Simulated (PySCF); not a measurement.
**Two runs on B₂SiH₂Cl₂F₂**

System: B₂SiH₂Cl₂F₂.
Method of run 1: GIAO PBE0/6-31G* NMR shielding, non-relativistic, gas phase (PySCF 2.14.0).

The geometry comes from this level: PBE0-D3(BJ)/def2-SVP. Text and figures count atoms from 1; the logs count them from 0 in places.

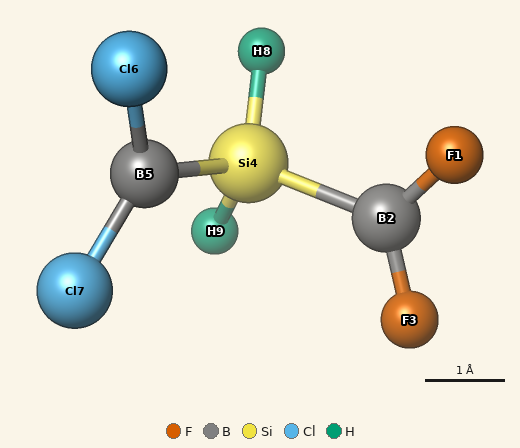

**Figure 1.** The structure (ball-and-stick view, seen at a tilt; atoms are numbered from 1 in the order of the input). Bond lengths as drawn: B–Cl 1.75 Å, B–F 1.32 Å, B–Si 2.02 to 2.03 Å and H–Si 1.49 Å.

**The input, run 1**
```
{"job": {"kind": "nmr", "xc": "PBE0", "basis": "6-31G*", "pop": true}, "charge": 0, "multiplicity": 1}
F     -2.121922     1.013794    -0.839904
B     -1.450355    -0.039539    -0.417992
F     -1.771636    -1.200684    -0.955582
Si     0.066387     0.125223     0.928635
B      1.715513     0.399456    -0.208869
Cl     2.211244     2.008496    -0.677139
Cl     2.605757    -0.969284    -0.832339
H     -0.167300     1.299123     1.822729
H      0.176687    -1.131111     1.729720
```

The first line tells a small driver script what to run in PySCF; the rest is the geometry in Å.

Command:
```bash
OMP_NUM_THREADS=1 python <driver script> task.json out
```

Hardware: 1 CPU thread, shared host.

**Output (run 1)**
```
coarse grid: 10456 points
cycle   1  E = -1459.8754984536  dE =  6.844e-01  |g| = 6.666e-01  |ddm| = 2.989e+00
cycle   2  E = -1459.7834104245  dE =  9.209e-02  |g| = 9.959e-01  |ddm| = 1.098e+00
cycle   3  E = -1459.9587312653  dE = -1.753e-01  |g| = 3.123e-02  |ddm| = 6.654e-01
cycle   4  E = -1459.9589598019  dE = -2.285e-04  |g| = 1.571e-02  |ddm| = 6.526e-02
cycle   5  E = -1459.9590308440  dE = -7.104e-05  |g| = 5.712e-03  |ddm| = 2.548e-02
cycle   6  E = -1459.9590399810  dE = -9.137e-06  |g| = 8.306e-04  |ddm| = 6.839e-03
final grid: 91792 points
cycle   7  E = -1459.9213597872  dE = -2.435e-05  |g| = 2.949e-03  |ddm| = 1.596e-02
cycle   8  E = -1459.9213584945  dE =  1.293e-06  |g| = 3.655e-03  |ddm| = 7.585e-03
cycle   9  E = -1459.9213625818  dE = -4.087e-06  |g| = 4.420e-04  |ddm| = 4.463e-03
cycle  10  E = -1459.9213626397  dE = -5.788e-08  |g| = 8.660e-05  |ddm| = 7.042e-04
cycle  11  E = -1459.9213626419  dE = -2.154e-09  |g| = 2.406e-05  |ddm| = 1.289e-04
cycle  12  E = -1459.9213626420  dE = -9.777e-11  |g| = 1.130e-05  |ddm| = 2.361e-05
converged SCF energy = -1459.9213626420

GIAO shielding tensors (ppm)
atom      isotropic    diamagn.    paramagn.     s11        s22        s33       span
  0 F      205.756     469.061    -263.305     -4.116    278.215    343.170    347.286
  1 B       83.007     197.568    -114.561     60.813     92.418     95.789     34.976
  2 F      205.510     469.483    -263.973     -4.494    277.902    343.122    347.615
  3 Si     492.150     884.754    -392.604    453.229    504.395    518.825     65.596
  4 B       36.577     198.957    -162.380    -26.945     37.603     99.072    126.017
  5 Cl     585.324    1146.565    -561.241    208.877    650.552    896.544    687.667
  6 Cl     586.919    1146.840    -559.921    211.172    651.303    898.281    687.108
  7 H       28.269      29.229      -0.960     25.177     26.702     32.927      7.750
  8 H       28.258      29.393      -1.135     25.162     26.716     32.896      7.734
```

The input of run 2 differs as follows (lines with − go, lines with + come):
```diff
-"basis": "6-31G*"
+"basis": "IGLO-III"
```

Predict how the results change.

The total energy of run 2 is 128.8 kcal/mol lower, which measures the change of settings and not a stability. The HOMO goes from −8.33 to −8.41 eV. The LUMO goes from −2.35 to −2.50 eV. The dipole moment goes from 0.85 to 1.05 D. Of all shieldings, the largest change is that of Cl6, by −41.7 ppm. The SCF takes 13 iterations against 12. The basis functions go from 114 to 292.

**Output (run 2)**
```
coarse grid: 10456 points
cycle   1  E = -1460.0267632501  dE =  5.664e-01  |g| = 6.867e-01  |ddm| = 2.426e+00
cycle   2  E = -1459.9362731488  dE =  9.049e-02  |g| = 1.030e+00  |ddm| = 6.643e-01
cycle   3  E = -1460.0996030318  dE = -1.633e-01  |g| = 5.267e-02  |ddm| = 3.706e-01
cycle   4  E = -1460.0999493129  dE = -3.463e-04  |g| = 2.253e-02  |ddm| = 4.736e-02
cycle   5  E = -1460.1000573931  dE = -1.081e-04  |g| = 8.484e-03  |ddm| = 2.112e-02
cycle   6  E = -1460.1000752804  dE = -1.789e-05  |g| = 2.785e-03  |ddm| = 7.253e-03
cycle   7  E = -1460.1000767826  dE = -1.502e-06  |g| = 2.144e-04  |ddm| = 2.120e-03
final grid: 91792 points
cycle   8  E = -1460.1265486688  dE = -1.225e-04  |g| = 4.706e-03  |ddm| = 3.990e-02
cycle   9  E = -1460.1265481436  dE =  5.252e-07  |g| = 4.508e-03  |ddm| = 5.128e-03
cycle  10  E = -1460.1265512832  dE = -3.140e-06  |g| = 1.115e-03  |ddm| = 2.574e-03
cycle  11  E = -1460.1265514745  dE = -1.914e-07  |g| = 2.065e-04  |ddm| = 5.592e-04
cycle  12  E = -1460.1265514818  dE = -7.256e-09  |g| = 6.546e-05  |ddm| = 1.964e-04
cycle  13  E = -1460.1265514828  dE = -9.800e-10  |g| = 2.311e-05  |ddm| = 5.289e-05
converged SCF energy = -1460.1265514828

GIAO shielding tensors (ppm)
atom      isotropic    diamagn.    paramagn.     s11        s22        s33       span
  0 F      197.011     469.831    -272.820    -19.680    272.719    337.994    357.674
  1 B       67.991     193.621    -125.630     41.021     80.149     82.803     41.782
  2 F      196.888     470.373    -273.485    -20.100    272.574    338.191    358.291
  3 Si     453.166     888.824    -435.658    418.361    464.136    477.002     58.641
  4 B       19.644     194.717    -175.073    -49.763     19.239     89.457    139.221
  5 Cl     543.580    1147.093    -603.513    150.243    629.217    851.281    701.038
  6 Cl     545.543    1147.360    -601.817    152.566    630.509    853.554    700.989
  7 H       27.551      29.870      -2.319     24.597     25.935     32.120      7.523
  8 H       27.534      30.068      -2.534     24.584     25.940     32.078      7.494
```

**The two runs side by side**

| quantity | run 1 | run 2 |
| --- | --- | --- |
| outcome | converged | converged |
| total energy (hartree) | −1459.921363 | −1460.126551 |
| HOMO (eV) | −8.33 | −8.41 |
| LUMO (eV) | −2.35 | −2.50 |
| dipole moment (D) | 0.85 | 1.05 |
| shielding of F1 (ppm) | 205.8 | 197.0 |
| shielding of B2 (ppm) | 83.0 | 68.0 |
| shielding of F3 (ppm) | 205.5 | 196.9 |
| shielding of Si4 (ppm) | 492.1 | 453.2 |
| shielding of B5 (ppm) | 36.6 | 19.6 |
| shielding of Cl6 (ppm) | 585.3 | 543.6 |
| shielding of Cl7 (ppm) | 586.9 | 545.5 |
| SCF iterations | 12 | 13 |
| basis functions | 114 | 292 |
| wall time (shared host) | 13 s | 43 s |

Hardware for the timed runs behind this: one thread of Arm Neoverse V1. The machines were shared with other jobs.
